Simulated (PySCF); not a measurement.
**ZrBr$_{2}$: single-point calculation**

System: ZrBr$_{2}$.
Method: RKS-based PBE0, Zr def2-TZVP with ECP28, Br def2-TZVP; non-relativistic Hamiltonian with a scalar-relativistic core potential; density fitting (PySCF 2.14.0).

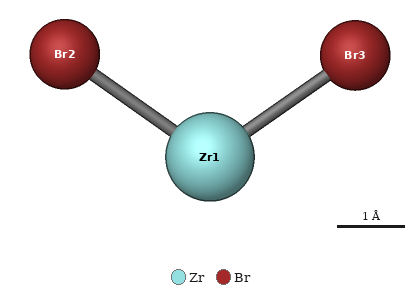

Figure 1. The structure (ball-and-stick view, seen on its broad side; atoms are numbered from 1 in the order of the input). Sticks mark near contacts. Bond lengths as drawn: Br–Zr 2.68 Å.

### Input
```python
from pyscf import gto, scf, dft
mol = gto.M(atom='''
Zr     0.000000     0.000000     0.000000
Br     2.195300     0.000000     1.537200
Br    -2.195300     0.000000     1.537200''',
    basis={'Zr': 'def2-TZVP', 'Br': 'def2-TZVP'},
    ecp={'Zr': 'def2-TZVP'},
    charge=0, spin=0)
mf = dft.RKS(mol, xc='PBE0')
mf.grids.atom_grid = (50, 194)
aux = {'Zr': 'def2-universal-JKFIT', 'Br': 'def2-universal-JKFIT'}
mf = mf.density_fit(auxbasis=aux)
mf.conv_tol = 1e-08
mf.diis_space = 10
mf.max_cycle = 60
mf.init_guess = 'minao'
mf.verbose = 4
mf.kernel()
```

The script is an equivalent of the set-up of the self-consistent field. The run itself was carried out by a driver, which started from the orbitals of the step before it where there was one and computed the further properties.

Machine: 4 threads of Arm Neoverse V2, 112 GiB of memory available, shared host.

Run as:
```bash
OMP_NUM_THREADS=4 python axn.py task.json out
```

### Log
```
init E= -5187.30835487293
  HOMO = -0.442714415212073  LUMO = -0.431834185260772  gap/eV = 0.29607
cycle= 1 E= -5192.86979321253  delta_E= -5.56  |g|= 2.87  |ddm|= 4.61
  HOMO = 0.00424335710761033  LUMO = 0.0219842390297424  gap/eV = 0.48275
cycle= 2 E= -5191.42876472764  delta_E= 1.44  |g|= 3.03  |ddm|= 8.13
  HOMO = -0.178951357799853  LUMO = -0.156878803837252  gap/eV = 0.60062
cycle= 3 E= -5194.70529086327  delta_E= -3.28  |g|= 0.522  |ddm|= 7.68
  HOMO = -0.185316507157743  LUMO = -0.141300856138186  gap/eV = 1.19773
cycle= 4 E= -5194.77075288772  delta_E= -0.0655  |g|= 0.217  |ddm|= 0.567
  HOMO = -0.176589889586287  LUMO = -0.123589414805261  gap/eV = 1.44222
cycle= 5 E= -5194.78345778107  delta_E= -0.0127  |g|= 0.0648  |ddm|= 0.351
  HOMO = -0.186691881512639  LUMO = -0.130774942015138  gap/eV = 1.52158
cycle= 6 E= -5194.78592249629  delta_E= -0.00246  |g|= 0.0337  |ddm|= 0.162
  HOMO = -0.190944545757887  LUMO = -0.132203039904472  gap/eV = 1.59844
cycle= 7 E= -5194.78760529512  delta_E= -0.00168  |g|= 0.0286  |ddm|= 0.158
  HOMO = -0.193564674057847  LUMO = -0.132861898905388  gap/eV = 1.65181
cycle= 8 E= -5194.78863699627  delta_E= -0.00103  |g|= 0.025  |ddm|=  0.1
  HOMO = -0.199340282667348  LUMO = -0.132793823137367  gap/eV = 1.81082
cycle= 9 E= -5194.79091102804  delta_E= -0.00227  |g|= 0.0196  |ddm|= 0.27
  HOMO = -0.207483614719749  LUMO = -0.13178633554109  gap/eV = 2.05983
cycle= 10 E= -5194.79205094464  delta_E= -0.00114  |g|= 0.00589  |ddm|= 0.294
  HOMO = -0.204092886848124  LUMO = -0.133596179592665  gap/eV = 1.91831
cycle= 11 E= -5194.79198908165  delta_E= 6.19e-05  |g|= 0.00857  |ddm|= 0.0573
  HOMO = -0.207493749097665  LUMO = -0.133004006997095  gap/eV = 2.02697
cycle= 12 E= -5194.79206868592  delta_E= -7.96e-05  |g|= 0.001  |ddm|= 0.0746
  HOMO = -0.207202406218869  LUMO = -0.133053779960364  gap/eV = 2.01769
cycle= 13 E= -5194.79206875282  delta_E= -6.69e-08  |g|= 0.000799  |ddm|= 0.00607
  HOMO = -0.207311588730491  LUMO = -0.133124827561543  gap/eV = 2.01872
cycle= 14 E= -5194.79206898812  delta_E= -2.35e-07  |g|= 0.000321  |ddm|= 0.00144
  HOMO = -0.20742316445245  LUMO = -0.133109687596726  gap/eV = 2.02217
cycle= 15 E= -5194.7920690882  delta_E= -1e-07  |g|= 4.22e-05  |ddm|= 0.00222
  HOMO = -0.207434605654925  LUMO = -0.133100297364455  gap/eV = 2.02274
cycle= 16 E= -5194.7920690896  delta_E= -1.4e-09  |g|= 1.5e-05  |ddm|= 0.000241
  HOMO = -0.207440658995608  LUMO = -0.133104106769541  gap/eV = 2.02280
```

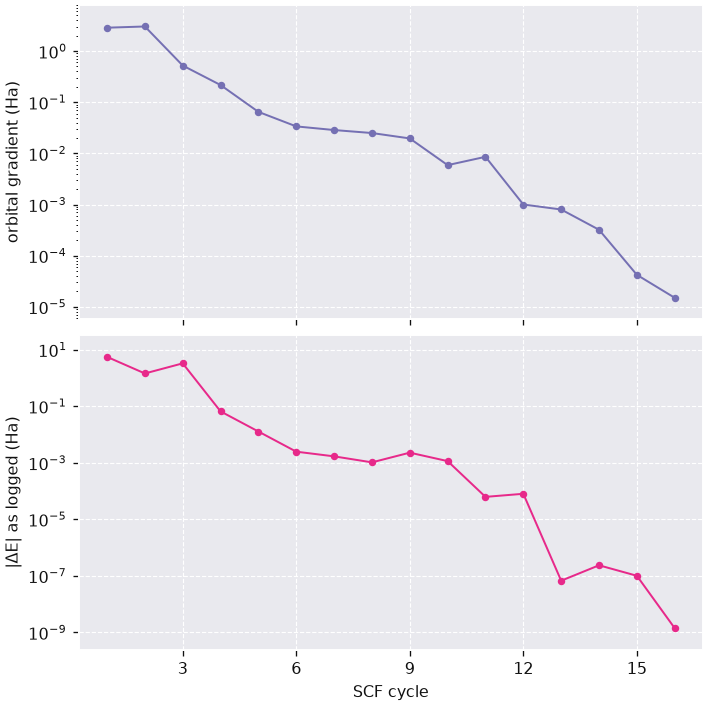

Figure 2. Convergence of the self-consistent field: orbital gradient and size of the energy change against the SCF cycle. The residual falls almost steadily, with no more than small rises.

```
Extra cycle  E= -5194.79206908952  delta_E= 8.73e-11  |g|= 2.33e-05  |ddm|= 6.28e-05
converged SCF energy = -5194.79206908952
```

### Results in brief

| quantity | value |
| --- | --- |
| outcome | converged |
| SCF energy | −5194.792069 hartree |
| wall time | 20 s (CPU time 57 s) |
| peak memory | 0.48 GiB |
